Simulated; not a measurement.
MoH3: single-point calculation

MoH3 (I4/mmm, 4 atoms in the cell), computed with DFT, PBE, plane waves, PAW.

The structure was built on a prototype by a generator; it need not be a known phase. The run did not end well. Figures and captions count atoms from 1; the log counts them from 0 in places.

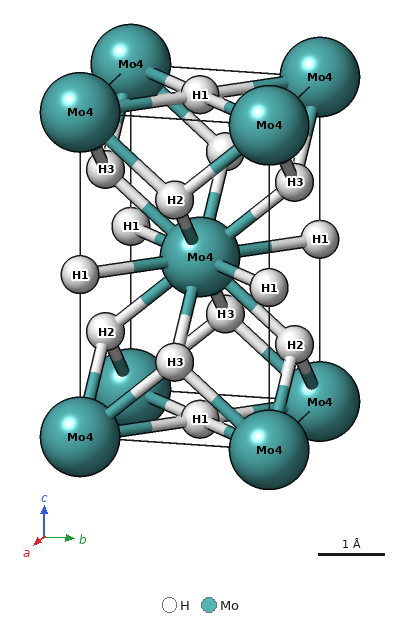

**Figure 1.** The input geometry (ball-and-stick view of the cell 2 times as large as that of the calculation, set on its symmetry axes, seen slightly off an axis; atoms are numbered from 1 in the order of the input).

Input:
```yaml
crystal:
  lattice:
    - [-1.5020576203, 1.5020576203, 2.5760418161]
    - [1.5020576203, -1.5020576203, 2.5760418161]
    - [1.5020576203, 1.5020576203, -2.5760418161]
  atoms:
    - { symbol: H, position: [0.5, 0.5, 0.0] }
    - { symbol: H, position: [0.25, 0.75, 0.5] }
    - { symbol: H, position: [0.75, 0.25, 0.5] }
    - { symbol: Mo, position: [0.0, 0.0, 0.0] }
basis:
  ecutwfc: 420
kpoints:
  mp_grid: { grid: [22, 22, 22] }
hamiltonian:
  xc: pbe
scf:
  occupations: { method: gaussian, width: 0.1 }
  lower_state_search: full
output:
  forces: true
  eigenvalues: true
  stress: true
```

Machine: 1 thread of Arm Neoverse V1, 112 GiB of memory available, shared host.

Launched with:
```bash
dft run input.yaml --threads 1 --pin off --max-ram 2560MiB --backend cpu --events-out ev --progress --plain --runs-dir out
```

The program's output:
```
the run goes by scf.lower_state_search full: where its kind and settings allow, a search for a lower-energy state can add stability tests and further SCF calculations, which can take many times as long as the SCF (see the manual's entry of the key); standard usually adds fewer, off none
Engine: dft, aarch64-unknown-linux-gnu
Pseudopotentials: kind: paw
Pseudopotential: H, paw, valence charge 1, recommended cutoff 420 eV (normal), H.paw
Pseudopotential: Mo, paw, valence charge 14, recommended cutoff 420 eV (normal), Mo.paw
Functional definition: PBE
  parameter kappa = 0.804
  parameter beta = 0.06672455060314922
  exchange = pbe_x(kappa = kappa, mu = beta*pi^2/3)
  correlation = pbe_c(beta = beta)
Crystal: 4 atoms, lattice volume = 23.248 Å³
Basis set: ecut = 420 eV, 421 PW (Γ), exchange–correlation on 48×48×48 points (8 copies of the dense FFT grid, shifted against one another)
Bands: 13, of which v1, the nominal top of the filled ones, is band 9 counted from 1 (8 counted from 0)
Symmetry: 16 space group operations
Space group: I4/mmm (ITA 139), of the structure as read, at distance tolerance 2.9e-5 Å
k-points: 834 of 10648
Non-local potential: H, projectors of the file, l = 0: 2, l = 1: 1
Non-local potential: Mo, projectors of the file, l = 0: 3, l = 1: 2, l = 2: 2, l = 3: 1
PAW form: soft (Blöchl's): semilocal exchange-correlation on the pseudo side does not see the compensation charge
PAW one-centre angular grid: H, 110 points (default); XC on 64 Gauss nodes
PAW one-centre angular grid: Mo, 590 points (default); XC on 64 Gauss nodes
Initial density: superposition of atomic densities (neutral atoms: chi_scale 0, normalization atom), corrected by the library's trained network
Initial wavefunctions: pseudopotential atomic-orbital guess
Functional: x = pbe(κ = 0.804, μ = 0.2195149727645171), c = pbe(β = 0.06672455060314922)
SCF iter   1: F=—  HF=-5002.082030 eV  |F-HF|=—  |Δ(HF+E_count)|=         —  Δρ=1.67e-2  dr2=3.23e-2  ethr=1.77e-3  ⟨swp⟩=5.0  Hψ=54263  notcnv=0
preconditioner: auto → Kerker (q_TF=auto, 2.590 Å⁻¹)  [metal: Δε(μ)=0.007 eV  Ē_g=8.900 eV  σ=0.100 eV  W_gap=0.04  n_scr=10 (ndim 8)  ℏωp=23.1 eV  f_vac=0.000  D(μ)=1.51/eV (n_scr^D=14)]
SCF iter   2: F=—  HF=-5002.079037 eV  |F-HF|=—  |Δ(HF+E_count)|=   2.99e-3  Δρ=9.01e-3  dr2=7.38e-3  ethr=1.90e-4  ⟨swp⟩=1.0  Hψ=17518  notcnv=0
SCF iter   3: F=—  HF=-5002.078855 eV  |F-HF|=—  |Δ(HF+E_count)|=   1.82e-4  Δρ=1.66e-3  dr2=2.91e-4  ethr=4.34e-5  ⟨swp⟩=1.0  Hψ=10638  notcnv=0
SCF iter   4: F=—  HF=-5002.078884 eV  |F-HF|=—  |Δ(HF+E_count)|=   2.86e-5  Δρ=2.92e-4  dr2=7.64e-6  ethr=1.71e-6  ⟨swp⟩=1.1  Hψ=10834  notcnv=0
SCF iter   5: F=—  HF=-5002.078888 eV  |F-HF|=—  |Δ(HF+E_count)|=   4.65e-6  Δρ=3.01e-5  dr2=8.39e-8  ethr=4.50e-8  ⟨swp⟩=2.3  Hψ=13896  notcnv=0
SCF iter   6: F=-5002.078888 eV  HF=-5002.078888 eV  |F-HF|=1.01e-9  |Δ(HF+E_count)|=   7.60e-8  Δρ=4.31e-6  dr2=2.55e-9  ethr=4.94e-10  ⟨swp⟩=3.2  Hψ=42433  notcnv=0
SCF 1 converged in 6 iterations: F = -5002.078888 eV  dr2 = 2.55e-9
  greatest PAW one-centre occupation: 0.998 electrons in one spin orbital (limit 2), on the Mo atom at site 3 (counted from 0), in its partial waves of l = 0
```

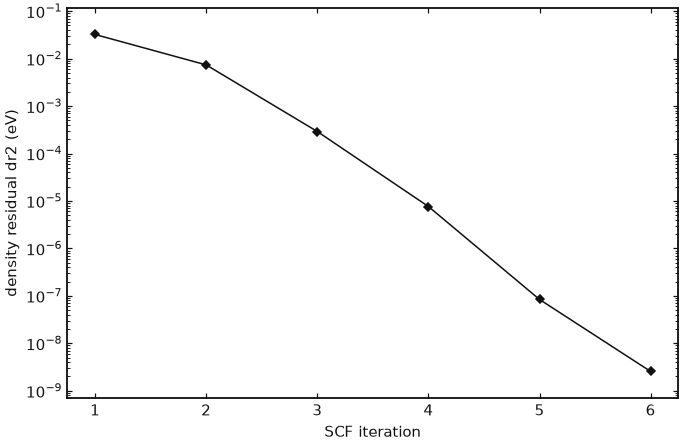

**Figure 2.** Convergence of the self-consistent field: density residual dr2 against the SCF iteration. The run ended after 6 iterations.

```
Symmetry: 1 space group operations
k-points: 5328 of 10648 (time reversal used)
Initial density: read from a saved state, or passed on in memory by an earlier SCF of this step, an earlier step, the calling program or the single point that the run made first
```

What the run reported:

```json
{"quantity": "outcome", "value": "stopped at the time limit"}
{"quantity": "space group (tolerance 0.01 Å)", "value": "I4/mmm (139)"}
{"quantity": "wall time", "value": "92 s"}
{"quantity": "peak memory", "value": "1.9 GiB"}
```

What went wrong:

Settings chosen away from the usual ones: scf.lower_state_search set to full. The run was cut off by its time limit, so the output is incomplete.
